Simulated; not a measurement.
# Run report: Si$_{2}$H$_{3}$Cl$_{3}$, molecular dynamics (part 1 of 5)

Si$_{2}$H$_{3}$Cl$_{3}$, computed with RKS B3LYP-D4/def2-SVP.

It belongs to a series of runs on one base structure; here: dynamics from the last frame of an earlier run. Figures and captions count atoms from 1; the log counts them from 0 in places.

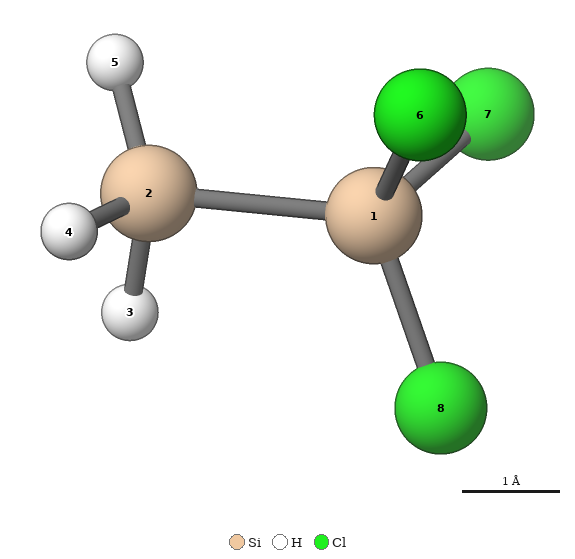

*The structure as given in the input (ball-and-stick view, seen at a tilt; atoms are numbered from 1 in the order of the input).*

Results in brief:

| quantity | value |
| --- | --- |
| outcome | finished |
| mean temperature over the second half | 306 K |
| trajectory | 166 steps, 83 fs |
| ensemble | nve |
| temperature in the input | 100.0 K |
| time step | 0.5 fs |
| potential energy (last step) | −53361.6433 eV |
| mean-field energy (last step) | −53361.1261 eV |
| largest force (length of the vector) (last step) | 1.649 eV/Å |
| hardware | 4 threads of Arm Neoverse V2, 24 GiB of memory available, shared host |
| wall time | 3.3 min (CPU time 12 min) |
| peak memory | 0.26 GiB |

So short a trajectory is not equilibrated.

The input:
```yaml
crystal:
  periodic: [false, false, false]
  atoms:
    - { symbol: Si, position_ang: [0.104679, 0.041955, -0.022417] }
    - { symbol: Si, position_ang: [0.474858, 0.10985, 2.333566] }
    - { symbol: H, position_ang: [-0.572197, -0.922626, 2.747157] }
    - { symbol: H, position_ang: [1.705012, -0.61489, 2.753723] }
    - { symbol: H, position_ang: [0.507496, 1.489732, 2.843142] }
    - { symbol: Cl, position_ang: [1.884334, 0.717276, -0.997916] }
    - { symbol: Cl, position_ang: [-1.345385, 1.508149, -0.674287] }
    - { symbol: Cl, position_ang: [-0.643464, -1.814971, -0.729522] }
basis:
  gaussian: { orbitals: def2-SVP }
hamiltonian:
  xc: b3lyp
  dispersion: d4
md:
  timestep: 0.5
  n_steps: 166
  ensemble: nve
  temperature: 100.0
  initial_velocities: maxwell_boltzmann
  seed: 737434
  masses: [{ species: H, mass: 10.0 }]
```

Command:
```bash
dft run input.yaml --threads 4 --pin off --max-ram 5120MiB --backend cpu --events-out ev --progress --plain --runs-dir out
```

Log:
```
Engine: dft, aarch64-unknown-linux-gnu
Functional definition: B3LYP
  parameter a0 = 0.2
  parameter ax = 0.72
  parameter ac = 0.81
  exchange = (1 - a0 - ax)*slater_x + ax*b88_x + a0*exact_x
  correlation = (1 - ac)*vwn_rpa_c + ac*lyp_c
1034 factors; integrals over basis functions are off by at most 3.1e-4 eV
mean field evaluation 1: about -53359.9257 eV, gradient 1.9e1 eV
mean field evaluation 2: about -53359.1395 eV, gradient 2.6e1 eV
mean field evaluation 4: about -53361.0225 eV, gradient 4.8e-1 eV
mean field evaluation 8: about -53361.0244 eV, gradient 3.0e-2 eV
mean field -53361.02436969 eV, -1960.9814761848 hartree, gradient 5.0e-5 eV, S^2 0.000000; 0 other end points of the search recorded, 0 dependent functions left out
the calculation of the forces begins
reference -53361.02464404 eV, -1960.9814862670 hartree; 41, 41 occupied and 64, 64 virtual orbitals, 1034 factors
md step     0: t =     0.00 fs  T =   100.0 K  F+E_penalty+E_count = -53361.53044703 eV  E_kin = 0.077556 eV  conserved = -53361.45289103 eV  (23 SCF iters)
these checks for a lower state are left out or cut short: starts, cluster_reference, orbital_swaps, neighbouring_geometries, increment
1034 factors; integrals over basis functions are off by at most 3.1e-4 eV
mean field evaluation 16: about -53361.0235 eV, gradient 1.3e-1 eV
mean field -53361.02352407 eV, -1960.9814451086 hartree, gradient 5.8e-5 eV, S^2 0.000000; 0 other end points of the search recorded, 0 dependent functions left out
the calculation of the forces begins
reference -53361.02379842 eV, -1960.9814551910 hartree; 41, 41 occupied and 64, 64 virtual orbitals, 1034 factors
md step     1: t =     0.50 fs  T =    98.9 K  F+E_penalty+E_count = -53361.52957736 eV  E_kin = 0.076689 eV  conserved = -53361.45288840 eV  (18 SCF iters)
[... from here on the SCF iterations and repeated set-up lines of each step are left out, up to the last step ...]
md step     2: t =     1.00 fs  T =    98.8 K  F+E_penalty+E_count = -53361.52953789 eV  E_kin = 0.076652 eV  conserved = -53361.45288622 eV  (18 SCF iters)
md step     3: t =     1.50 fs  T =    99.9 K  F+E_penalty+E_count = -53361.53036423 eV  E_kin = 0.077480 eV  conserved = -53361.45288465 eV  (18 SCF iters)
md step     4: t =     2.00 fs  T =   102.1 K  F+E_penalty+E_count = -53361.53208204 eV  E_kin = 0.079198 eV  conserved = -53361.45288370 eV  (18 SCF iters)
md step     5: t =     2.50 fs  T =   105.5 K  F+E_penalty+E_count = -53361.53470698 eV  E_kin = 0.081824 eV  conserved = -53361.45288343 eV  (18 SCF iters)
md step     6: t =     3.00 fs  T =   110.1 K  F+E_penalty+E_count = -53361.53824423 eV  E_kin = 0.085360 eV  conserved = -53361.45288376 eV  (18 SCF iters)
md step     7: t =     3.50 fs  T =   115.8 K  F+E_penalty+E_count = -53361.54268888 eV  E_kin = 0.089804 eV  conserved = -53361.45288475 eV  (18 SCF iters)
md step     8: t =     4.00 fs  T =   122.7 K  F+E_penalty+E_count = -53361.54802580 eV  E_kin = 0.095139 eV  conserved = -53361.45288636 eV  (18 SCF iters)
md step     9: t =     4.50 fs  T =   130.7 K  F+E_penalty+E_count = -53361.55423017 eV  E_kin = 0.101342 eV  conserved = -53361.45288854 eV  (18 SCF iters)
md step    10: t =     5.00 fs  T =   139.7 K  F+E_penalty+E_count = -53361.56126795 eV  E_kin = 0.108377 eV  conserved = -53361.45289126 eV  (18 SCF iters)
md step    11: t =     5.50 fs  T =   149.8 K  F+E_penalty+E_count = -53361.56909655 eV  E_kin = 0.116202 eV  conserved = -53361.45289448 eV  (18 SCF iters)
md step    12: t =     6.00 fs  T =   160.9 K  F+E_penalty+E_count = -53361.57766558 eV  E_kin = 0.124767 eV  conserved = -53361.45289815 eV  (18 SCF iters)
md step    13: t =     6.50 fs  T =   172.8 K  F+E_penalty+E_count = -53361.58691768 eV  E_kin = 0.134015 eV  conserved = -53361.45290220 eV  (18 SCF iters)
md step    14: t =     7.00 fs  T =   185.5 K  F+E_penalty+E_count = -53361.59678946 eV  E_kin = 0.143883 eV  conserved = -53361.45290658 eV  (18 SCF iters)
md step    15: t =     7.50 fs  T =   199.0 K  F+E_penalty+E_count = -53361.60721238 eV  E_kin = 0.154301 eV  conserved = -53361.45291115 eV  (18 SCF iters)
md step    16: t =     8.00 fs  T =   213.0 K  F+E_penalty+E_count = -53361.61811404 eV  E_kin = 0.165198 eV  conserved = -53361.45291595 eV  (21 SCF iters)
md step    17: t =     8.50 fs  T =   227.6 K  F+E_penalty+E_count = -53361.62941868 eV  E_kin = 0.176498 eV  conserved = -53361.45292084 eV  (21 SCF iters)
md step    18: t =     9.00 fs  T =   242.6 K  F+E_penalty+E_count = -53361.64104835 eV  E_kin = 0.188123 eV  conserved = -53361.45292566 eV  (21 SCF iters)
md step    19: t =     9.50 fs  T =   257.9 K  F+E_penalty+E_count = -53361.65292433 eV  E_kin = 0.199994 eV  conserved = -53361.45293062 eV  (21 SCF iters)
md step    20: t =    10.00 fs  T =   273.4 K  F+E_penalty+E_count = -53361.66496731 eV  E_kin = 0.212032 eV  conserved = -53361.45293557 eV  (21 SCF iters)
md step    21: t =    10.50 fs  T =   289.0 K  F+E_penalty+E_count = -53361.67709867 eV  E_kin = 0.224158 eV  conserved = -53361.45294044 eV  (21 SCF iters)
md step    22: t =    11.00 fs  T =   304.7 K  F+E_penalty+E_count = -53361.68924131 eV  E_kin = 0.236296 eV  conserved = -53361.45294520 eV  (21 SCF iters)
md step    23: t =    11.50 fs  T =   320.2 K  F+E_penalty+E_count = -53361.70131967 eV  E_kin = 0.248371 eV  conserved = -53361.45294914 eV  (24 SCF iters)
md step    24: t =    12.00 fs  T =   335.6 K  F+E_penalty+E_count = -53361.71326309 eV  E_kin = 0.260310 eV  conserved = -53361.45295347 eV  (21 SCF iters)
md step    25: t =    12.50 fs  T =   350.8 K  F+E_penalty+E_count = -53361.72500257 eV  E_kin = 0.272045 eV  conserved = -53361.45295745 eV  (21 SCF iters)
md step    26: t =    13.00 fs  T =   365.6 K  F+E_penalty+E_count = -53361.73647470 eV  E_kin = 0.283513 eV  conserved = -53361.45296176 eV  (21 SCF iters)
md step    27: t =    13.50 fs  T =   379.9 K  F+E_penalty+E_count = -53361.74761871 eV  E_kin = 0.294654 eV  conserved = -53361.45296507 eV  (21 SCF iters)
md step    28: t =    14.00 fs  T =   393.8 K  F+E_penalty+E_count = -53361.75838114 eV  E_kin = 0.305413 eV  conserved = -53361.45296822 eV  (21 SCF iters)
md step    29: t =    14.50 fs  T =   407.1 K  F+E_penalty+E_count = -53361.76871285 eV  E_kin = 0.315742 eV  conserved = -53361.45297102 eV  (21 SCF iters)
md step    30: t =    15.00 fs  T =   419.8 K  F+E_penalty+E_count = -53361.77857042 eV  E_kin = 0.325597 eV  conserved = -53361.45297346 eV  (21 SCF iters)
md step    31: t =    15.50 fs  T =   431.9 K  F+E_penalty+E_count = -53361.78791627 eV  E_kin = 0.334941 eV  conserved = -53361.45297561 eV  (21 SCF iters)
md step    32: t =    16.00 fs  T =   443.2 K  F+E_penalty+E_count = -53361.79671837 eV  E_kin = 0.343741 eV  conserved = -53361.45297745 eV  (21 SCF iters)
md step    33: t =    16.50 fs  T =   453.8 K  F+E_penalty+E_count = -53361.80495014 eV  E_kin = 0.351971 eV  conserved = -53361.45297887 eV  (21 SCF iters)
md step    34: t =    17.00 fs  T =   463.7 K  F+E_penalty+E_count = -53361.81259056 eV  E_kin = 0.359611 eV  conserved = -53361.45298001 eV  (21 SCF iters)
md step    35: t =    17.50 fs  T =   472.7 K  F+E_penalty+E_count = -53361.81962335 eV  E_kin = 0.366643 eV  conserved = -53361.45298079 eV  (21 SCF iters)
md step    36: t =    18.00 fs  T =   481.0 K  F+E_penalty+E_count = -53361.82603701 eV  E_kin = 0.373056 eV  conserved = -53361.45298140 eV  (21 SCF iters)
md step    37: t =    18.50 fs  T =   488.5 K  F+E_penalty+E_count = -53361.83182375 eV  E_kin = 0.378842 eV  conserved = -53361.45298177 eV  (21 SCF iters)
md step    38: t =    19.00 fs  T =   495.1 K  F+E_penalty+E_count = -53361.83697931 eV  E_kin = 0.383997 eV  conserved = -53361.45298200 eV  (21 SCF iters)
md step    39: t =    19.50 fs  T =   501.0 K  F+E_penalty+E_count = -53361.84150212 eV  E_kin = 0.388520 eV  conserved = -53361.45298214 eV  (21 SCF iters)
md step    40: t =    20.00 fs  T =   506.0 K  F+E_penalty+E_count = -53361.84539257 eV  E_kin = 0.392410 eV  conserved = -53361.45298215 eV  (21 SCF iters)
md step    41: t =    20.50 fs  T =   510.2 K  F+E_penalty+E_count = -53361.84865264 eV  E_kin = 0.395671 eV  conserved = -53361.45298212 eV  (21 SCF iters)
md step    42: t =    21.00 fs  T =   513.6 K  F+E_penalty+E_count = -53361.85128498 eV  E_kin = 0.398303 eV  conserved = -53361.45298203 eV  (21 SCF iters)
md step    43: t =    21.50 fs  T =   516.2 K  F+E_penalty+E_count = -53361.85329270 eV  E_kin = 0.400311 eV  conserved = -53361.45298202 eV  (21 SCF iters)
md step    44: t =    22.00 fs  T =   517.9 K  F+E_penalty+E_count = -53361.85467863 eV  E_kin = 0.401697 eV  conserved = -53361.45298204 eV  (21 SCF iters)
md step    45: t =    22.50 fs  T =   518.9 K  F+E_penalty+E_count = -53361.85544524 eV  E_kin = 0.402463 eV  conserved = -53361.45298209 eV  (21 SCF iters)
md step    46: t =    23.00 fs  T =   519.1 K  F+E_penalty+E_count = -53361.85559442 eV  E_kin = 0.402612 eV  conserved = -53361.45298219 eV  (24 SCF iters)
md step    47: t =    23.50 fs  T =   518.5 K  F+E_penalty+E_count = -53361.85512742 eV  E_kin = 0.402145 eV  conserved = -53361.45298214 eV  (21 SCF iters)
md step    48: t =    24.00 fs  T =   517.1 K  F+E_penalty+E_count = -53361.85404571 eV  E_kin = 0.401063 eV  conserved = -53361.45298233 eV  (21 SCF iters)
md step    49: t =    24.50 fs  T =   514.9 K  F+E_penalty+E_count = -53361.85235009 eV  E_kin = 0.399368 eV  conserved = -53361.45298241 eV  (21 SCF iters)
md step    50: t =    25.00 fs  T =   512.0 K  F+E_penalty+E_count = -53361.85004229 eV  E_kin = 0.397060 eV  conserved = -53361.45298242 eV  (21 SCF iters)
md step    51: t =    25.50 fs  T =   508.2 K  F+E_penalty+E_count = -53361.84712517 eV  E_kin = 0.394143 eV  conserved = -53361.45298228 eV  (21 SCF iters)
md step    52: t =    26.00 fs  T =   503.7 K  F+E_penalty+E_count = -53361.84360356 eV  E_kin = 0.390622 eV  conserved = -53361.45298198 eV  (21 SCF iters)
md step    53: t =    26.50 fs  T =   498.4 K  F+E_penalty+E_count = -53361.83948497 eV  E_kin = 0.386504 eV  conserved = -53361.45298145 eV  (21 SCF iters)
md step    54: t =    27.00 fs  T =   492.3 K  F+E_penalty+E_count = -53361.83478052 eV  E_kin = 0.381800 eV  conserved = -53361.45298063 eV  (21 SCF iters)
md step    55: t =    27.50 fs  T =   485.5 K  F+E_penalty+E_count = -53361.82950566 eV  E_kin = 0.376526 eV  conserved = -53361.45297948 eV  (21 SCF iters)
md step    56: t =    28.00 fs  T =   478.0 K  F+E_penalty+E_count = -53361.82368044 eV  E_kin = 0.370703 eV  conserved = -53361.45297742 eV  (21 SCF iters)
md step    57: t =    28.50 fs  T =   469.8 K  F+E_penalty+E_count = -53361.81733226 eV  E_kin = 0.364357 eV  conserved = -53361.45297553 eV  (21 SCF iters)
md step    58: t =    29.00 fs  T =   461.0 K  F+E_penalty+E_count = -53361.81049316 eV  E_kin = 0.357520 eV  conserved = -53361.45297325 eV  (21 SCF iters)
md step    59: t =    29.50 fs  T =   451.6 K  F+E_penalty+E_count = -53361.80320211 eV  E_kin = 0.350232 eV  conserved = -53361.45297043 eV  (21 SCF iters)
md step    60: t =    30.00 fs  T =   441.7 K  F+E_penalty+E_count = -53361.79550498 eV  E_kin = 0.342538 eV  conserved = -53361.45296715 eV  (21 SCF iters)
md step    61: t =    30.50 fs  T =   431.3 K  F+E_penalty+E_count = -53361.78745422 eV  E_kin = 0.334491 eV  conserved = -53361.45296347 eV  (21 SCF iters)
md step    62: t =    31.00 fs  T =   420.5 K  F+E_penalty+E_count = -53361.77910858 eV  E_kin = 0.326149 eV  conserved = -53361.45295946 eV  (21 SCF iters)
md step    63: t =    31.50 fs  T =   409.5 K  F+E_penalty+E_count = -53361.77053244 eV  E_kin = 0.317577 eV  conserved = -53361.45295504 eV  (21 SCF iters)
md step    64: t =    32.00 fs  T =   398.2 K  F+E_penalty+E_count = -53361.76179548 eV  E_kin = 0.308845 eV  conserved = -53361.45295037 eV  (21 SCF iters)
md step    65: t =    32.50 fs  T =   386.9 K  F+E_penalty+E_count = -53361.75297146 eV  E_kin = 0.300026 eV  conserved = -53361.45294555 eV  (21 SCF iters)
md step    66: t =    33.00 fs  T =   375.5 K  F+E_penalty+E_count = -53361.74413718 eV  E_kin = 0.291197 eV  conserved = -53361.45294061 eV  (21 SCF iters)
md step    67: t =    33.50 fs  T =   364.2 K  F+E_penalty+E_count = -53361.73537132 eV  E_kin = 0.282436 eV  conserved = -53361.45293563 eV  (21 SCF iters)
md step    68: t =    34.00 fs  T =   353.1 K  F+E_penalty+E_count = -53361.72675291 eV  E_kin = 0.273822 eV  conserved = -53361.45293047 eV  (21 SCF iters)
md step    69: t =    34.50 fs  T =   342.2 K  F+E_penalty+E_count = -53361.71836087 eV  E_kin = 0.265435 eV  conserved = -53361.45292568 eV  (24 SCF iters)
md step    70: t =    35.00 fs  T =   331.8 K  F+E_penalty+E_count = -53361.71027170 eV  E_kin = 0.257350 eV  conserved = -53361.45292164 eV  (21 SCF iters)
md step    71: t =    35.50 fs  T =   321.9 K  F+E_penalty+E_count = -53361.70255693 eV  E_kin = 0.249640 eV  conserved = -53361.45291736 eV  (21 SCF iters)
md step    72: t =    36.00 fs  T =   312.5 K  F+E_penalty+E_count = -53361.69528482 eV  E_kin = 0.242371 eV  conserved = -53361.45291350 eV  (21 SCF iters)
md step    73: t =    36.50 fs  T =   303.8 K  F+E_penalty+E_count = -53361.68851676 eV  E_kin = 0.235607 eV  conserved = -53361.45291010 eV  (21 SCF iters)
md step    74: t =    37.00 fs  T =   295.8 K  F+E_penalty+E_count = -53361.68230681 eV  E_kin = 0.229400 eV  conserved = -53361.45290724 eV  (21 SCF iters)
md step    75: t =    37.50 fs  T =   288.6 K  F+E_penalty+E_count = -53361.67670065 eV  E_kin = 0.223796 eV  conserved = -53361.45290501 eV  (18 SCF iters)
md step    76: t =    38.00 fs  T =   282.2 K  F+E_penalty+E_count = -53361.67173478 eV  E_kin = 0.218831 eV  conserved = -53361.45290345 eV  (18 SCF iters)
md step    77: t =    38.50 fs  T =   276.6 K  F+E_penalty+E_count = -53361.66743589 eV  E_kin = 0.214533 eV  conserved = -53361.45290254 eV  (18 SCF iters)
md step    78: t =    39.00 fs  T =   272.0 K  F+E_penalty+E_count = -53361.66382054 eV  E_kin = 0.210918 eV  conserved = -53361.45290241 eV  (18 SCF iters)
md step    79: t =    39.50 fs  T =   268.2 K  F+E_penalty+E_count = -53361.66089441 eV  E_kin = 0.207992 eV  conserved = -53361.45290270 eV  (21 SCF iters)
md step    80: t =    40.00 fs  T =   265.3 K  F+E_penalty+E_count = -53361.65865333 eV  E_kin = 0.205750 eV  conserved = -53361.45290362 eV  (21 SCF iters)
md step    81: t =    40.50 fs  T =   263.3 K  F+E_penalty+E_count = -53361.65708259 eV  E_kin = 0.204177 eV  conserved = -53361.45290516 eV  (21 SCF iters)
md step    82: t =    41.00 fs  T =   262.1 K  F+E_penalty+E_count = -53361.65615795 eV  E_kin = 0.203251 eV  conserved = -53361.45290741 eV  (21 SCF iters)
md step    83: t =    41.50 fs  T =   261.7 K  F+E_penalty+E_count = -53361.65584556 eV  E_kin = 0.202936 eV  conserved = -53361.45291000 eV  (21 SCF iters)
md step    84: t =    42.00 fs  T =   262.0 K  F+E_penalty+E_count = -53361.65610376 eV  E_kin = 0.203191 eV  conserved = -53361.45291308 eV  (21 SCF iters)
md step    85: t =    42.50 fs  T =   263.0 K  F+E_penalty+E_count = -53361.65688327 eV  E_kin = 0.203967 eV  conserved = -53361.45291652 eV  (21 SCF iters)
md step    86: t =    43.00 fs  T =   264.6 K  F+E_penalty+E_count = -53361.65812862 eV  E_kin = 0.205208 eV  conserved = -53361.45292030 eV  (21 SCF iters)
md step    87: t =    43.50 fs  T =   266.7 K  F+E_penalty+E_count = -53361.65977916 eV  E_kin = 0.206855 eV  conserved = -53361.45292431 eV  (21 SCF iters)
md step    88: t =    44.00 fs  T =   269.3 K  F+E_penalty+E_count = -53361.66177042 eV  E_kin = 0.208842 eV  conserved = -53361.45292853 eV  (21 SCF iters)
md step    89: t =    44.50 fs  T =   272.2 K  F+E_penalty+E_count = -53361.66403497 eV  E_kin = 0.211102 eV  conserved = -53361.45293255 eV  (21 SCF iters)
md step    90: t =    45.00 fs  T =   275.4 K  F+E_penalty+E_count = -53361.66650484 eV  E_kin = 0.213568 eV  conserved = -53361.45293679 eV  (21 SCF iters)
md step    91: t =    45.50 fs  T =   278.7 K  F+E_penalty+E_count = -53361.66911128 eV  E_kin = 0.216170 eV  conserved = -53361.45294091 eV  (21 SCF iters)
md step    92: t =    46.00 fs  T =   282.2 K  F+E_penalty+E_count = -53361.67178700 eV  E_kin = 0.218842 eV  conserved = -53361.45294494 eV  (21 SCF iters)
md step    93: t =    46.50 fs  T =   285.6 K  F+E_penalty+E_count = -53361.67446679 eV  E_kin = 0.221518 eV  conserved = -53361.45294875 eV  (24 SCF iters)
md step    94: t =    47.00 fs  T =   289.0 K  F+E_penalty+E_count = -53361.67708890 eV  E_kin = 0.224137 eV  conserved = -53361.45295235 eV  (21 SCF iters)
md step    95: t =    47.50 fs  T =   292.2 K  F+E_penalty+E_count = -53361.67959558 eV  E_kin = 0.226640 eV  conserved = -53361.45295555 eV  (21 SCF iters)
md step    96: t =    48.00 fs  T =   295.2 K  F+E_penalty+E_count = -53361.68193447 eV  E_kin = 0.228976 eV  conserved = -53361.45295850 eV  (21 SCF iters)
md step    97: t =    48.50 fs  T =   298.0 K  F+E_penalty+E_count = -53361.68405841 eV  E_kin = 0.231098 eV  conserved = -53361.45296084 eV  (21 SCF iters)
md step    98: t =    49.00 fs  T =   300.4 K  F+E_penalty+E_count = -53361.68592722 eV  E_kin = 0.232964 eV  conserved = -53361.45296283 eV  (21 SCF iters)
md step    99: t =    49.50 fs  T =   302.4 K  F+E_penalty+E_count = -53361.68750710 eV  E_kin = 0.234543 eV  conserved = -53361.45296440 eV  (21 SCF iters)
md step   100: t =    50.00 fs  T =   304.0 K  F+E_penalty+E_count = -53361.68877141 eV  E_kin = 0.235806 eV  conserved = -53361.45296551 eV  (21 SCF iters)
md step   101: t =    50.50 fs  T =   305.2 K  F+E_penalty+E_count = -53361.68970087 eV  E_kin = 0.236735 eV  conserved = -53361.45296615 eV  (21 SCF iters)
```
